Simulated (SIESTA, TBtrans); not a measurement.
# 1,4-benzenediamine between adatoms on two Au(111) faces, 3 x 3 cell: electron transport, part 2 of 3

Which level of theory is enough for the transmission of 1,4-benzenediamine between adatoms on two Au(111) faces, 3 x 3 cell? The current runs along the third cell vector; the first and last atoms are layers of the leads.

SIESTA 5.4.2 and TBtrans 5.4.2; PBE, numerical atomic orbitals (DZP), PseudoDojo norm-conserving files converted to PSML; other levels are named step by step (the session's first sound run).

So far. Step 2 (One principal layer of the lead): SIESTA lists orbital radii in bohr. The longest on the lead's atoms, 6.13 bohr, is 3.24 Å, so two such orbitals overlap up to 6.49 Å; the nearest atoms of layers two apart are 9.78 Å apart. The projectors of the pseudopotentials let the Hamiltonian reach a little farther than the overlap.

### 3. The junction at zero bias, case PBE, DZP

This step: PBE, numerical atomic orbitals (DZP), PseudoDojo norm-conserving files converted to PSML; periodic run of the junction (SIESTA 5.4.2).

The junction runs as a periodic cell, and its Hamiltonian is saved for the transmission.

The input, DEV.fdf:

```
SystemLabel DEV
NumberOfAtoms 90
NumberOfSpecies 4
%block ChemicalSpeciesLabel
  1 79 Au
  2 1 H
  3 7 N
  4 6 C
%endblock ChemicalSpeciesLabel
LatticeConstant 1.0 Ang
%block LatticeVectors
  8.845906 0.000000 0.000000
  4.422953 7.660779 0.000000
  0.000000 0.000000 29.980745
%endblock LatticeVectors
AtomicCoordinatesFormat Ang
%block AtomicCoordinatesAndAtomicSpecies
  0.000000 0.000000 1.203775 1
  1.474318 2.553593 1.203775 1
  2.948635 5.107186 1.203775 1
  2.948635 0.000000 1.203775 1
  4.422953 2.553593 1.203775 1
  5.897271 5.107186 1.203775 1
  5.897271 0.000000 1.203775 1
  7.371588 2.553593 1.203775 1
  8.845906 5.107186 1.203775 1
  1.474318 0.851198 3.611326 1
  2.948635 3.404791 3.611326 1
  4.422953 5.958384 3.611326 1
  4.422953 0.851198 3.611326 1
  5.897271 3.404791 3.611326 1
  7.371588 5.958384 3.611326 1
  7.371588 0.851198 3.611326 1
  8.845906 3.404791 3.611326 1
  10.320223 5.958384 3.611326 1
  2.948635 1.702395 6.018877 1
  4.422953 4.255988 6.018877 1
  5.897271 6.809581 6.018877 1
  5.897271 1.702395 6.018877 1
  7.371588 4.255988 6.018877 1
  8.845906 6.809581 6.018877 1
  8.845906 1.702395 6.018877 1
  10.320223 4.255988 6.018877 1
  11.794541 6.809581 6.018877 1
  4.422953 2.553593 8.185672 1
  4.422742 0.867931 9.670022 2
  5.882901 1.710974 9.670022 2
  4.906609 1.715896 9.947603 3
  4.704423 2.066084 11.287119 4
  6.501573 3.250936 11.436275 2
  2.779758 1.102086 11.436277 2
  5.590570 2.928947 11.932631 4
  3.514095 1.730063 11.932632 4
  5.331808 3.377124 13.233012 4
  3.255334 2.178239 13.233013 4
  6.066143 4.005102 13.729366 2
  2.344331 1.856252 13.729368 2
  4.141481 3.041103 13.878525 4
  3.939296 3.391290 15.218042 3
  4.423162 4.239255 15.495622 2
  2.963004 3.396211 15.495622 2
  4.422953 2.553593 16.979972 1
  1.474318 0.851198 19.146768 1
  2.948635 3.404791 19.146768 1
  4.422953 5.958384 19.146768 1
  4.422953 0.851198 19.146768 1
  5.897271 3.404791 19.146768 1
  7.371588 5.958384 19.146768 1
  7.371588 0.851198 19.146768 1
  8.845906 3.404791 19.146768 1
  10.320223 5.958384 19.146768 1
  2.948635 1.702395 21.554318 1
  4.422953 4.255988 21.554318 1
  5.897271 6.809581 21.554318 1
  5.897271 1.702395 21.554318 1
  7.371588 4.255988 21.554318 1
  8.845906 6.809581 21.554318 1
  8.845906 1.702395 21.554318 1
  10.320223 4.255988 21.554318 1
  11.794541 6.809581 21.554318 1
  0.000000 0.000000 23.961869 1
  1.474318 2.553593 23.961869 1
  2.948635 5.107186 23.961869 1
  2.948635 0.000000 23.961869 1
  4.422953 2.553593 23.961869 1
  5.897271 5.107186 23.961869 1
  5.897271 0.000000 23.961869 1
  7.371588 2.553593 23.961869 1
  8.845906 5.107186 23.961869 1
  1.474318 0.851198 26.369419 1
  2.948635 3.404791 26.369419 1
  4.422953 5.958384 26.369419 1
  4.422953 0.851198 26.369419 1
  5.897271 3.404791 26.369419 1
  7.371588 5.958384 26.369419 1
  7.371588 0.851198 26.369419 1
  8.845906 3.404791 26.369419 1
  10.320223 5.958384 26.369419 1
  2.948635 1.702395 28.776970 1
  4.422953 4.255988 28.776970 1
  5.897271 6.809581 28.776970 1
  5.897271 1.702395 28.776970 1
  7.371588 4.255988 28.776970 1
  8.845906 6.809581 28.776970 1
  8.845906 1.702395 28.776970 1
  10.320223 4.255988 28.776970 1
  11.794541 6.809581 28.776970 1
%endblock AtomicCoordinatesAndAtomicSpecies
XC.Functional GGA
XC.Authors PBE
PAO.BasisSize DZP
PAO.EnergyShift 0.01 Ry
PAO.SplitNorm 0.15
Mesh.Cutoff 300 Ry
ElectronicTemperature 300 K
Spin non-polarized
MaxSCFIterations 200
SCF.MustConverge true
SCF.DM.Tolerance 0.0001
SCF.H.Tolerance 0.001 eV
SCF.Mixer.Method Pulay
SCF.Mixer.Weight 0.05
SCF.Mixer.History 10
WriteMullikenPop 1
%block kgrid.MonkhorstPack
  4 0 0 0.0
  0 4 0 0.0
  0 0 2 0.0
%endblock kgrid.MonkhorstPack
%block TS.Elecs
  Left
  Right
%endblock TS.Elecs
%block TS.Elec.Left
  HS ELEC.TSHS
  chemical-potential Left
  semi-inf-direction -A3
  electrode-position 1
  bulk false
  Eta 0.0001 eV
  Out-of-core true
  tbt.Out-of-core false
%endblock TS.Elec.Left
%block TS.Elec.Right
  HS ELEC.TSHS
  chemical-potential Right
  semi-inf-direction +A3
  electrode-position end -1
  bulk false
  Eta 0.0001 eV
  Out-of-core true
  tbt.Out-of-core false
%endblock TS.Elec.Right
%block TS.ChemPots
  Left
  Right
%endblock TS.ChemPots
%block TS.ChemPot.Left
  mu V/2
  contour.eq
    begin
      C-Left
      T-Left
    end
%endblock TS.ChemPot.Left
%block TS.Contour.C-Left
  part circle
  from -130.0 eV + V/2 to -10 kT + V/2
  points 40
  method g-legendre
%endblock TS.Contour.C-Left
%block TS.Contour.T-Left
  part tail
  from prev to inf
  points 10
  method g-fermi
%endblock TS.Contour.T-Left
%block TS.ChemPot.Right
  mu -V/2
  contour.eq
    begin
      C-Right
      T-Right
    end
%endblock TS.ChemPot.Right
%block TS.Contour.C-Right
  part circle
  from -130.0 eV - V/2 to -10 kT - V/2
  points 40
  method g-legendre
%endblock TS.Contour.C-Right
%block TS.Contour.T-Right
  part tail
  from prev to inf
  points 10
  method g-fermi
%endblock TS.Contour.T-Right
TS.Elecs.Neglect.Principal true
TS.Contours.Eq.Pole 2.5 eV
%block TS.Contours.nEq
  neq
%endblock TS.Contours.nEq
%block TS.Contour.nEq.neq
  part line
  from -|V|/2 - 5 kT to |V|/2 + 5 kT
  delta 0.02 eV
  method mid-rule
%endblock TS.Contour.nEq.neq
SaveElectrostaticPotential true
DM.UseSaveDM true
SolutionMethod diagon
TS.HS.Save true
```

Started as:

```console
$ OMP_NUM_THREADS=1 mpirun -n 4 siesta DEV.fdf > dzp.scf0.out
```

The program printed:

```text
[set-up: chosen lines alone; mixer, timer, moment and ruler lines and repeats of a warning are left out throughout]
                           *  WELCOME TO SIESTA  *
reinit: Reading from file DEV.fdf
reinit: System Label: DEV
Semicore shell(s) with  8 electrons included in the valence for Au
# WARNING: This information might be incomplete!
siesta: System type = bulk
initatomlists: Number of atoms, orbitals, and projectors:     90  1550  1954
redata: Spin configuration                          = none
redata: Mesh Cutoff                                 =   300.0000 Ry
redata: Max. number of SCF Iter                     =      200
Total number of electrons:  1448.000000
siesta: k-grid: Number of k-points = 23
Attempting to read DM from file... Failed...
InitMesh: MESH = 80 x 80 x 320 = 2048000
InitMesh: Mesh cutoff (required, used) =   300.000   301.395 Ry
[...]
iscf     Eharris(eV)        E_KS(eV)     FreeEng(eV)     dDmax    Ef(eV) dHmax(eV)
   scf:    1  -298210.252356  -299358.030862  -299358.092250  1.953944  0.280036 69.957400
   scf:    2  -297014.833944  -299046.486454  -299046.604972  0.763425 -0.640584 74.707815
   scf:    3  -299110.355378  -299692.745679  -299692.819485  0.619945 -0.550241 38.215741
   scf:    4  -299976.916777  -299897.177067  -299897.262683  0.376238 -1.479574 10.787471
   scf:    5  -299965.088538  -299932.751098  -299932.832829  0.136325 -1.667513  6.360508
   scf:    6  -300014.269457  -299983.057518  -299983.120048  0.298056 -2.195094  4.611822
   scf:    7  -299988.697748  -299986.936964  -299986.994193  0.066232 -2.255030  2.135733
   scf:    8  -299989.424214  -299988.441438  -299988.494415  0.054393 -2.271580  1.701922
   scf:    9  -299988.828804  -299988.735070  -299988.785777  0.028514 -2.178831  0.934100
   scf:   10  -299988.412679  -299988.716055  -299988.766700  0.040223 -2.052553  1.357010
   scf:   11  -299988.945416  -299988.875275  -299988.926152  0.024077 -2.123678  0.359074
   scf:   12  -299988.864755  -299988.877754  -299988.928762  0.009677 -2.096567  0.452615
   scf:   13  -299988.900192  -299988.895537  -299988.946668  0.008900 -2.115113  0.193458
   scf:   14  -299988.905025  -299988.902818  -299988.953912  0.004573 -2.113531  0.113974
   scf:   15  -299988.904356  -299988.904157  -299988.955426  0.001793 -2.110722  0.049994
   scf:   16  -299988.905436  -299988.905065  -299988.956397  0.003021 -2.115560  0.040178
   scf:   17  -299988.905734  -299988.905445  -299988.956802  0.000861 -2.114530  0.028472
   scf:   18  -299988.905630  -299988.905570  -299988.956940  0.000724 -2.113196  0.015355
   scf:   19  -299988.905734  -299988.905661  -299988.957076  0.000541 -2.114785  0.006543
   scf:   20  -299988.905671  -299988.905667  -299988.957088  0.000110 -2.114998  0.005444
   scf:   21  -299988.905684  -299988.905677  -299988.957109  0.000116 -2.115513  0.003868
   scf:   22  -299988.905693  -299988.905686  -299988.957122  0.000135 -2.116136  0.002242
   scf:   23  -299988.905690  -299988.905688  -299988.957126  0.000102 -2.116406  0.001874
   scf:   24  -299988.905681  -299988.905685  -299988.957128  0.000082 -2.116580  0.001742
   scf:   25  -299988.905674  -299988.905679  -299988.957129  0.000084 -2.116946  0.001673
   scf:   26  -299988.905680  -299988.905680  -299988.957130  0.000035 -2.117149  0.001204
   scf:   27  -299988.905683  -299988.905682  -299988.957130  0.000050 -2.117289  0.000512
SCF Convergence by DM+H criterion
max |DM_out - DM_in|         :     0.0000499255
max |H_out - H_in|      (eV) :     0.0005122414
SCF cycle converged after 27 iterations
[...]
siesta: E_KS(eV) =          -299988.9057
[...]
Max    2.847227    constrained
[...]
[... cut ...]
[...]
siesta: Final energy (eV):
siesta:  Band Struct. =  -47497.762686
siesta:       Kinetic =   86705.839382
siesta:       Hartree =  716539.835030
siesta:         Edftu =       0.000000
siesta:       Eso     =       0.000000
siesta:    Ext. field =       0.000000
siesta:         Exch. =  -49909.838036
siesta:         Corr. =   -3093.357041
siesta:     Bulk bias =       0.000000
siesta:   Exch.-corr. =  -53003.195077
siesta:  Ion-electron =-1529015.162030
siesta:       Ion-ion =  478783.777013
siesta:       Ekinion =       0.000000
siesta: D3 dispersion =       0.000000
siesta:         Total = -299988.905682
siesta:         Fermi =      -2.117289
[...]
WARNING: BASIS_ENTHALPY and BASIS_HARRIS_ENTHALPY files are deprecated. They will be removed in future releases.
[...]
dhscf: Vacuum level (max, mean) =    1.492208    0.764099 eV
[...]
Job completed
Job completed
```

The job ended after 47 min (4 MPI ranks of Arm Neoverse V1, shared host; peak memory 1.7 GiB).

This step gave:

```
free energy  : -299988.9571 eV
Fermi energy : -2.117 eV
orbitals     : 1550
```

This run is periodic; the leads' self-energies come in only at the next step. The largest force on an atom between the electrode layers is 3.6 eV/Å, so this geometry lies far from its minimum at this level.

### 4. T(E) at 0 V, case PBE, DZP

This step: PBE, numerical atomic orbitals (DZP), PseudoDojo norm-conserving files converted to PSML; Hamiltonian of the periodic cell between leads' self-energies (TBtrans 5.4.2).

With the Hamiltonian fixed, the transmission follows on an energy grid along the real axis; no further self-consistency is needed.

The input, TBT.fdf:

```
TS.Voltage 0 eV
TBT.HS DEV.TSHS
%block TBT.k
  4 0 0 0.0
  0 4 0 0.0
  0 0 1 0.0
%endblock TBT.k
%block TBT.Contour.line
  from -1.02 eV to 1.02 eV
  delta 0.04 eV
  method mid-rule
%endblock TBT.Contour.line
TBT.T.Bulk true
TBT.DOS.Gf true
TBT.T.Eig 3
TBT.Elecs.Eta 0.0001 eV
%include DEV.fdf
```

Started as:

```console
$ OMP_NUM_THREADS=1 mpirun -n 4 tbtrans TBT.fdf > dzp.tbt0.out
```

The program printed:

```text
[set-up: chosen lines alone; mixer, timer, moment and ruler lines and repeats of a warning are left out throughout]
                           *  WELCOME TO TBtrans  *
reinit: Reading from file TBT.fdf
reinit: System Label: DEV
tbt: Number of transport k-points = 10
tbt: Electronic temperature (reference)             =  300.0000 K
tbt: No applied bias
tbt:           >> Electrodes <<
tbt: >> Left
tbt:   Chemical shift                               =    0.000000 eV
tbt:   Electronic temperature                       =  300.000000 K
tbt:   Electrode self-energy imaginary Eta          =  0.1000E-03 eV
tbt: >> Right
tbt:   Chemical shift                               =    0.000000 eV
tbt:   Electronic temperature                       =  300.000000 K
tbt:   Electrode self-energy imaginary Eta          =  0.1000E-03 eV
ts:              >> TBtrans contour <<
 Left principal cell is perfect!
 Right principal cell is perfect!
Region (36): [A]-device
  [ 28 -- 63 ]
  [ 1 -- 27 ]
  [ 28 -- 36 ]
  [ 64 -- 90 ]
  [ 46 -- 63 ]
Region (3): [TRI] device region
tbt: [memory] sum of electrode and sparse: 52.651 MB
tbt: Estimated file size of DEV.TBT.nc: 3.041 MB
[...]
Currents (ensure entire Fermi function window):
Left -> Right, V [V] / I [A]:  0.00000     V /  0.00000     A
Left -> Right, V [V] / P [W]:  0.00000     V /  0.00000     W
```

It took 32 min on 4 MPI ranks; peak memory 0.64 GiB.

Numbers from this step:

```yaml
transmission_at_the_fermi_level: 0.03896
open_channels_of_the_lead: 7.685
conductance: 0.03933 G₀
thermopower: -7.314 μV/K
```

One spin. The transmission by energy, zero at the Fermi level:

```
energy (eV)  transmission
     -1.000        0.0456
     -0.920        0.0423
     -0.800        0.0390
     -0.720        0.0379
     -0.600        0.0396
     -0.520        0.0476
     -0.400        0.0636
     -0.320        0.0439
     -0.200        0.0361
     -0.120        0.0364
      0.000        0.0390
      0.120        0.0459
      0.200        0.0601
      0.240         0.114
      0.320        0.0490
      0.400        0.0230
      0.480        0.0234
      0.600        0.0264
      0.720        0.0307
      0.800        0.0347
      0.880        0.0397
      1.000        0.0503
```

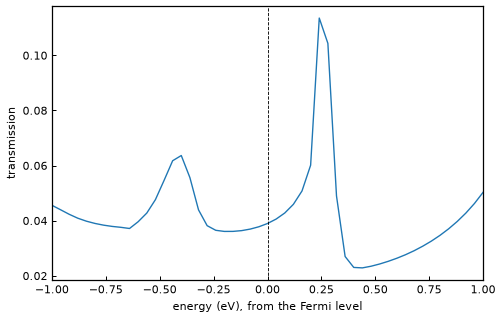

Transmission, plotted against energy.

At the mean Fermi level; k in fractions of b1, b2. Transmission by k:

```
   k1         k2  weight        t
-0.25  -2.69e-17   0.125  0.05277
    0          0  0.0625  1.47e-4
  0.5   5.37e-17  0.0625  0.03633
-0.25       0.25   0.125  0.03416
    0       0.25   0.125  0.05247
 0.25       0.25   0.125  0.05246
  0.5       0.25   0.125  0.03948
-0.25        0.5   0.125  0.03012
    0        0.5  0.0625  0.02989
  0.5        0.5  0.0625  0.03409
```

One spin. Open channels of the lead against energy, zero at the Fermi level:

```
energy (eV)  open channels of the lead
     -1.000                       5.69
     -0.920                       5.69
     -0.800                       5.69
     -0.720                       5.69
     -0.600                       5.81
     -0.520                       5.81
     -0.400                       6.56
     -0.320                       7.68
     -0.200                       7.68
     -0.120                       7.68
      0.000                       7.68
      0.120                       7.68
      0.200                       7.68
      0.320                       7.31
      0.400                       7.31
      0.480                       7.31
      0.600                       7.31
      0.720                       7.31
      0.800                       7.31
      0.880                       7.31
      1.000                       7.31
```

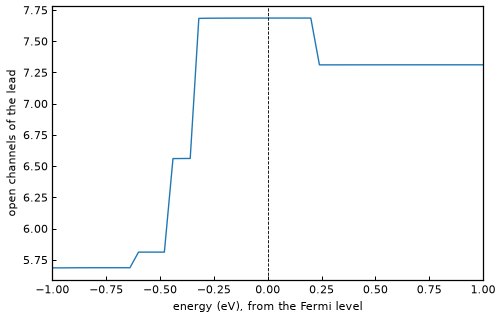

Open channels of the lead, plotted against energy.

Eigenchannel transmission against energy, zero at the Fermi level:

```
energy (eV)  channel 1  channel 2
     -1.000     0.0456     2.1e-6
     -0.920     0.0423     2.1e-6
     -0.800     0.0390     2.3e-6
     -0.720     0.0379     2.5e-6
     -0.600     0.0396     2.8e-6
     -0.520     0.0476     3.1e-6
     -0.400     0.0636     3.8e-6
     -0.320     0.0439     4.4e-6
     -0.200     0.0361     5.8e-6
     -0.120     0.0364     7.0e-6
      0.000     0.0390     9.0e-6
      0.120     0.0459     1.2e-5
      0.200     0.0601     1.4e-5
      0.320     0.0490     1.8e-5
      0.400     0.0230     2.1e-5
      0.480     0.0234     2.4e-5
      0.600     0.0263     3.5e-5
      0.720     0.0307     5.3e-5
      0.800     0.0346     7.3e-5
      0.880     0.0396     1.1e-4
      1.000     0.0501     2.0e-4
```

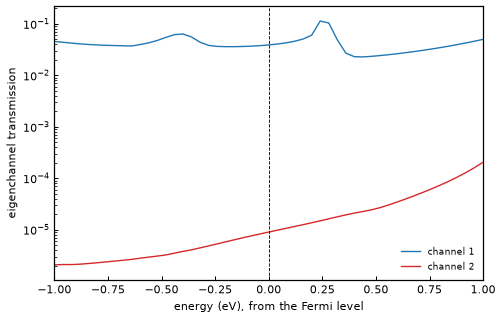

Eigenchannel transmission, plotted against energy.

The conductance is 0.0393 G0. At the Fermi level one eigenchannel carries it, with T = 0.039 (means over the transverse mesh). The thermopower is negative, since T(E) rises through the Fermi level. By hand: With G0 = 2e²/h = 77.48 µS, G = 0.0393 × 77.48 µS = 3.05 µS, a resistance of 328 kΩ a cell. Mott's formula S = −(π²k²T/3e) d ln T/dE has the factor 7.33 µV/K × eV at 300 K; T(−0.05 eV) = 0.03757 and T(+0.05 eV) = 0.04112 give a slope of 0.903 per eV and S ≈ -6.62 µV/K, against -7.31 from the full integral.

(Continued in part 3 of 3.)

[Logs are printed without paths, hosts, clocks, repeated set-up lines and the standing remarks that a program may print on its own settings, such as how far it seeks lower states.]

[Hosts, paths, dates, database ids (printed as entryN), source tags and the programs' standing remarks are cut or masked in the printed files.]

[The hand estimate by Mott's formula is printed only where it lies within 25 % of the full integral.]
